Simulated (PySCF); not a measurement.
## Single-point calculation, with input and output: C12H12Gd (charge +3)

- system: C12H12Gd, charge +3
- method: RKS BLYP, Gd lcecp-1-SVP with ECP53, C def2-SVP, H def2-SVP; non-relativistic Hamiltonian with a scalar-relativistic core potential; density fitting (PySCF 2.14.0)

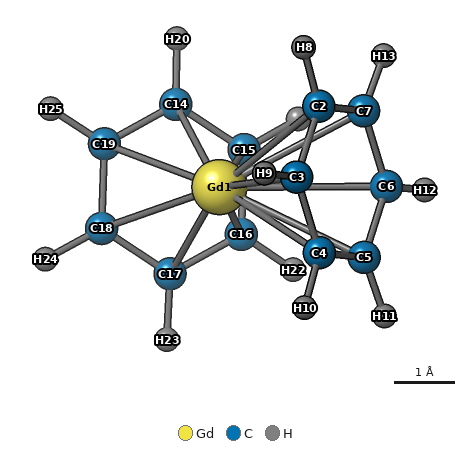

*The input geometry (ball-and-stick view, seen at a tilt; atoms are numbered from 1 in the order of the input). Sticks mark near contacts.*

### Summary

- outcome: converged
- total energy: −498.770236 hartree
- HOMO: −19.49 eV
- LUMO: −16.33 eV
- largest force (length of the vector): 0.203 eV/Å
- hardware: 8 threads of Arm Neoverse V1, 24 GiB of memory available, shared host
- wall time: 21 s (CPU time 2.8 min)
- peak memory: 9.4 GiB

### Input
```python
mol = gto.M(atom='''
Gd     0.12078     0.66165     0.00016
C      1.34270     0.20115     2.50635
C      0.32615     1.15806     2.78486
C     -1.04131     0.82327     2.57625
C     -1.39263    -0.46663     2.08760
C     -0.37604    -1.42392     1.81186
C      0.99248    -1.08830     2.01699
H      2.40190     0.44533     2.71303
H      0.59575     2.14390     3.20851
H     -1.83377     1.55034     2.83637
H     -2.45769    -0.74209     1.97732
H     -0.65241    -2.44617     1.49717
H      1.77964    -1.84711     1.85385
C      1.35201    -0.49597    -2.25708
C      0.35808    -1.43005    -1.85436
C     -1.01881    -1.06542    -1.89345
C     -1.39852     0.23129    -2.33739
C     -0.40330     1.16652    -2.74076
C      0.97147     0.80264    -2.70062
H      2.41708    -0.79368    -2.27451
H      0.65103    -2.45703    -1.57090
H     -1.79600    -1.80857    -1.63869
H     -2.46924     0.49810    -2.41534
H     -0.70187     2.15847    -3.12948
H      1.74174     1.51215    -3.05774''',
    basis={'Gd': 'lcecp-1-SVP', 'C': 'def2-SVP', 'H': 'def2-SVP'},
    ecp={'Gd': 'lcecp-1-SVP'},
    charge=3, spin=0)
mf = dft.RKS(mol, xc='BLYP')
mf.grids.atom_grid = (75, 302)  # f atoms: at least (60, 302), unpruned
mf = mf.density_fit()  # Gd AutoAux, C def2-universal-JKFIT, H def2-universal-JKFIT
mf.conv_tol = 1e-08; mf.max_cycle = 55
mf.kernel(dm0)
```

The script is an equivalent of the set-up of the self-consistent field. The run itself was carried out by a driver, which started from the orbitals of the step before it where there was one and computed the further properties.

Launch command:
```bash
OMP_NUM_THREADS=8 python <driver script>
```

### Output
```
init E= -498.767528209107
  HOMO = -0.715218165696618  LUMO = -0.596714957317885  gap/eV = 3.22464
cycle= 1 E= -498.769775268688  delta_E= -0.00225  |g|= 0.0355  |ddm|= 0.676
  HOMO = -0.715768010325957  LUMO = -0.605132919127496  gap/eV = 3.01053
cycle= 2 E= -498.768371114268  delta_E= 0.0014  |g|= 0.0705  |ddm|= 0.222
  HOMO = -0.71627771514863  LUMO = -0.599438641692768  gap/eV = 3.17935
cycle= 3 E= -498.770222306077  delta_E= -0.00185  |g|= 0.00659  |ddm|= 0.127
  HOMO = -0.716451301571416  LUMO = -0.600008725642593  gap/eV = 3.16856
cycle= 4 E= -498.770233930755  delta_E= -1.16e-05  |g|= 0.00258  |ddm|= 0.0122
  HOMO = -0.716372224614968  LUMO = -0.599992878680959  gap/eV = 3.16684
cycle= 5 E= -498.770235433296  delta_E= -1.5e-06  |g|= 0.00129  |ddm|= 0.00476
  HOMO = -0.716360020428987  LUMO = -0.599962765649345  gap/eV = 3.16733
cycle= 6 E= -498.770235935211  delta_E= -5.02e-07  |g|= 0.000149  |ddm|= 0.00226
  HOMO = -0.716364950468109  LUMO = -0.599967820935249  gap/eV = 3.16733
cycle= 7 E= -498.770235940735  delta_E= -5.52e-09  |g|= 5.36e-05  |ddm|= 0.000334
  HOMO = -0.716359029970174  LUMO = -0.599962913769998  gap/eV = 3.16730
Extra cycle  E= -498.77023593877  delta_E= 1.96e-09  |g|= 0.000101  |ddm|= 0.000173
converged SCF energy = -498.77023593877
```

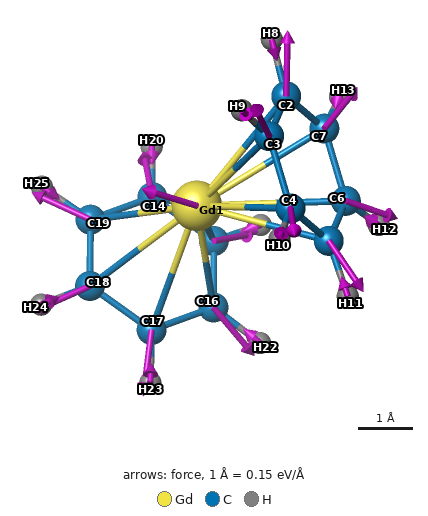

*Forces on the atoms as pink arrows (ball-and-stick view, seen at a tilt; atoms are numbered from 1 in the order of the input).*

The largest act on Gd1 (0.20 eV/Å); C2, C4, C7, C14, C15, C16 and 2 more (0.19 eV/Å); C3, C18 (0.19 eV/Å); C5, C6 (0.18 eV/Å), among others. The geometry is not a stationary point of this energy.

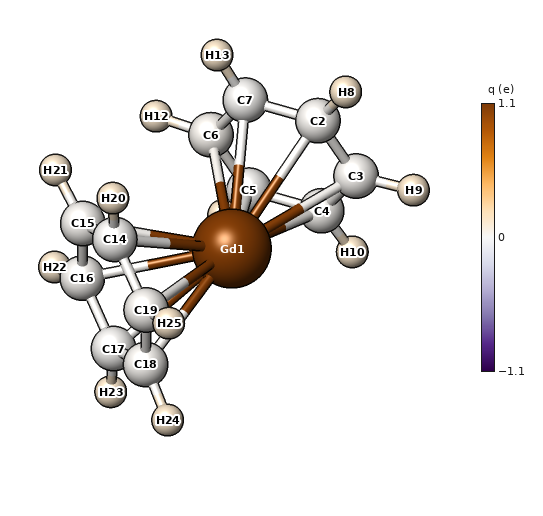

*Mulliken charges, as the colour of each atom (ball-and-stick view, seen at a tilt; atoms are numbered from 1 in the order of the input; Mulliken charges depend strongly on the basis).*

By element: Gd +1.07, C +0.01 to +0.03 and H +0.13 to +0.15 e.
